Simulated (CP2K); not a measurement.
# 3-carboxyfuran: bond lengths and angles

3-carboxyfuran (C₅H₄O₃), its geometry optimised with PBE in CP2K. Hydrogen atoms carry no label.

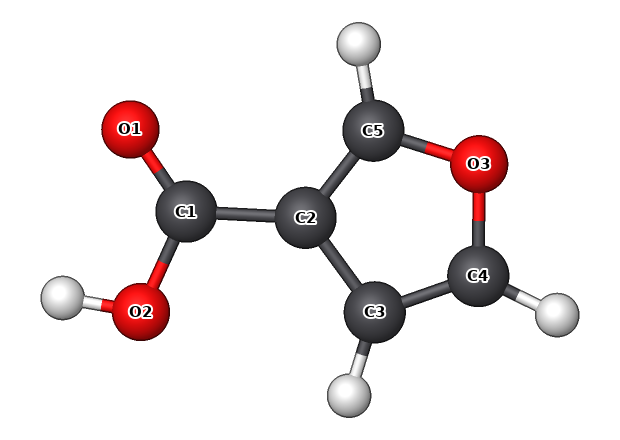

All atoms other than hydrogen lie in one plane, to within 0.01 Å. Among the bonds without hydrogen the shortest is an O–C bond with 1.224 Å, the longest a C–C bond with 1.473 Å.

| bond | length (Å) |
| --- | --- |
| O1–C1 | 1.224 |
| C1–O2 | 1.375 |
| C1–C2 | 1.473 |
| C2–C3 | 1.441 |
| C2–C5 | 1.375 |
| C3–C4 | 1.361 |
| C4–O3 | 1.385 |
| O3–C5 | 1.365 |

| angle | degrees |
| --- | --- |
| O1–C1–O2 | 121.4 |
| O1–C1–C2 | 126.6 |
| O2–C1–C2 | 112.0 |
| C1–C2–C3 | 128.6 |
| C1–C2–C5 | 125.3 |
| C3–C2–C5 | 106.1 |
| C2–C3–C4 | 106.3 |
| C3–C4–O3 | 110.5 |
| C4–O3–C5 | 106.6 |
| C2–C5–O3 | 110.6 |

Cost of the run (CP2K, relaxation, PBE, C5H4O3, 12 atoms, basis TZV2P-MOLOPT): 4.8 min of wall time on 2 threads of Arm Neoverse V1, shared host.
